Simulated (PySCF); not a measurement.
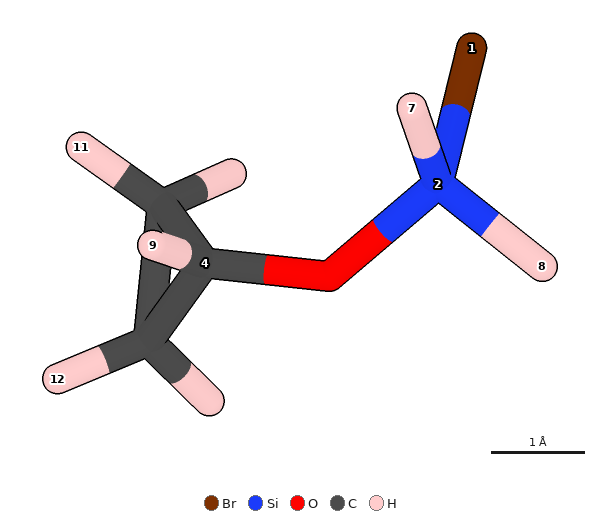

**Figure 1.** The structure as given in the input (stick view, seen at a tilt; atoms are numbered from 1 in the order of the input).

## Excited-state calculation, with input and output: C3H7BrOSi

C3H7BrOSi, SMILES Br[SiH2]OC1CC1, computed with TDDFT PBE0/def2-SVPD, vertical, gas phase, core orbitals frozen in the response (PySCF 2.14.0).

The geometry comes from this level: GFN2-xTB.

The input
```
{"job": {"kind": "uv", "xc": "PBE0", "basis": "def2-SVPD", "nstates": 6, "ntriplets": 2}, "charge": 0, "multiplicity": 1}
Br     1.704273     2.407771    -0.878165
Si     2.171074     0.368093    -0.155144
O      0.861702    -0.560073    -0.170727
C     -0.350469    -0.535844     0.497258
C     -1.385490     0.481897     0.134881
C     -1.572921    -0.958666    -0.251125
H      2.729367     0.585301     1.169413
H      2.985669    -0.281638    -1.155598
H     -0.246658    -0.820999     1.539584
H     -1.149941     1.184990    -0.649078
H     -1.991530     0.895079     0.926032
H     -2.311707    -1.550086     0.266313
H     -1.447757    -1.215339    -1.291370
```

The first line tells a small driver script what to run in PySCF; the rest is the geometry in Å.

Hardware: 1 CPU thread, shared host.

Run as:
```bash
OMP_NUM_THREADS=1 python <driver script> task.json out
```

Output
```
coarse grid: 51768 points
cycle   1  E = -3056.1925406577  dE = -2.327e-01  |g| = 6.275e-01  |ddm| = 5.088e+00
cycle   2  E = -3056.0841381222  dE =  1.084e-01  |g| = 9.769e-01  |ddm| = 2.037e+00
cycle   3  E = -3056.2692546612  dE = -1.851e-01  |g| = 1.051e-01  |ddm| = 1.266e+00
cycle   4  E = -3056.2713722462  dE = -2.118e-03  |g| = 4.288e-02  |ddm| = 2.146e-01
cycle   5  E = -3056.2718301281  dE = -4.579e-04  |g| = 5.640e-03  |ddm| = 6.799e-02
cycle   6  E = -3056.2718354367  dE = -5.309e-06  |g| = 1.049e-03  |ddm| = 1.217e-02
final grid: 107440 points
cycle   7  E = -3056.2718831135  dE = -5.826e-08  |g| = 1.148e-03  |ddm| = 1.050e-02
cycle   8  E = -3056.2718829956  dE =  1.178e-07  |g| = 1.367e-03  |ddm| = 3.812e-03
cycle   9  E = -3056.2718834434  dE = -4.477e-07  |g| = 9.244e-05  |ddm| = 1.915e-03
cycle  10  E = -3056.2718834454  dE = -2.028e-09  |g| = 1.745e-05  |ddm| = 1.597e-04
cycle  11  E = -3056.2718834454  dE = -5.684e-11  |g| = 6.195e-06  |ddm| = 3.159e-05
```

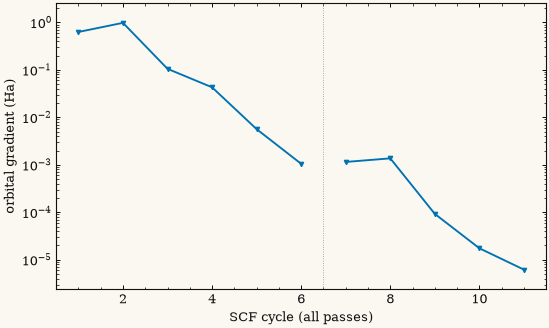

**Figure 2.** Convergence of the self-consistent field: orbital gradient against the SCF cycle. The dotted line marks the change from a coarse to the final integration grid. The first 6 cycles use a coarse grid, the final grid takes over at cycle 7, and the field converges after 11 cycles in all.

```
converged SCF energy = -3056.2718834454

Static polarisability (au): isotropic 82.256, principal 71.125 83.310 92.332

Singlet excitations
state   eV       nm        f      main configurations
  1   6.8284    181.6   0.00808   H->L 0.87, H->L+1 0.08
  2   7.0159    176.7   0.01801   H->L+1 0.68, H-1->L 0.17
  3   7.1629    173.1   0.03990   H-1->L 0.57, H-2->L 0.18, H->L+1 0.14
  4   7.2727    170.5   0.00039   H-1->L+1 0.64, H-1->L 0.14, H-2->L 0.12
  5   7.4169    167.2   0.03538   H-2->L 0.56, H-2->L+1 0.15, H-1->L+1 0.09
  6   7.4817    165.7   0.02453   H-3->L 0.75

Triplet excitations (Tamm-Dancoff, eV): 6.5993 6.7537
```

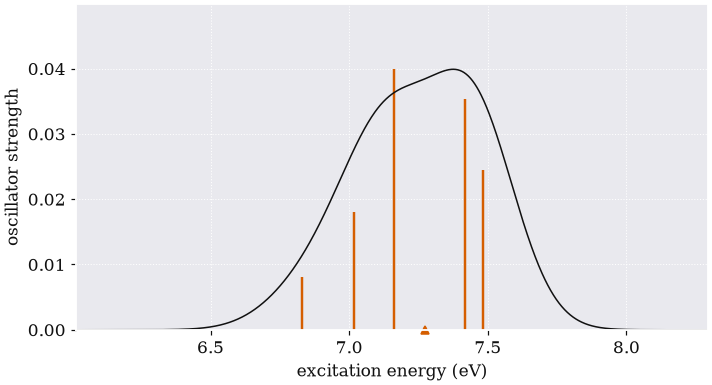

**Figure 3.** Computed excitations as sticks (degenerate states added up, dark ones marked on the axis), with a Gaussian envelope of 0.35 eV full width at half maximum, scaled to the tallest. Of the 6 states the lowest lies at 6.83 eV (f = 0.008); the strongest line is at 7.16 eV, or 173 nm (f = 0.040).

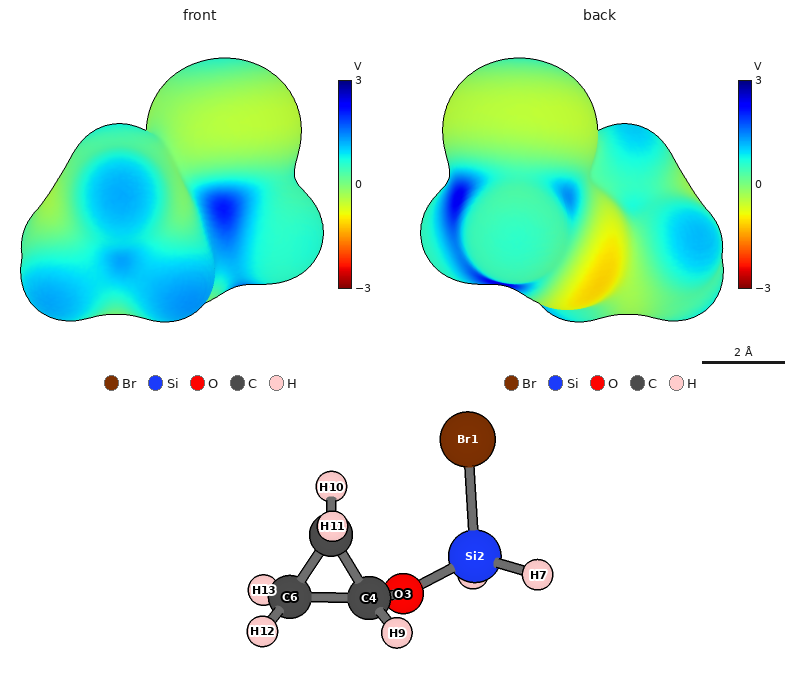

**Figure 4.** The molecular electrostatic potential painted on the density surface at 0.004 e/bohr³, seen at a tilt and from behind; the colour scale runs from red (negative) to blue (positive). The bare structure is drawn below in the same view. Its dipole moment is 1.71 D.

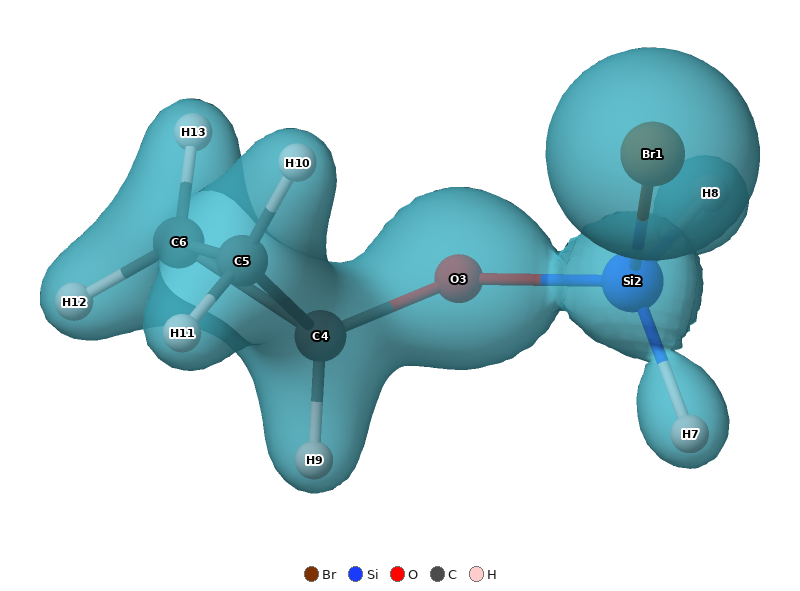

**Figure 5.** Isosurface of the total electron density at 0.8 e/Å³ (cyan), seen from the side. At this value the surface falls into two separate pieces. It is pinched off along the Si–Br (2.21 Å) contacts. On the grid the lowest density along these lines, outside the cores, is 1.8 e/Å³ (C–O, 1.38 Å), 1.7 e/Å³ (C–C, 1.49 Å), 1 e/Å³ (Si–O, 1.61 Å) and 0.57 e/Å³ (Si–Br, 2.21 Å).

Summary

| quantity | value |
| --- | --- |
| outcome | converged |
| total energy | −3056.271883 hartree |
| HOMO | −7.86 eV |
| LUMO | 0.13 eV |
| dipole moment | 1.71 D |
| mean polarisability | 82.26 a.u. |
| lowest singlet excitation | 6.83 eV |
| wall time | 57 s |
| peak memory | 1 GiB |

Spin–orbit coupling is left out, which matters for the heavy atoms.

Hardware: one thread of Arm Neoverse N1. The machine was shared with other jobs.
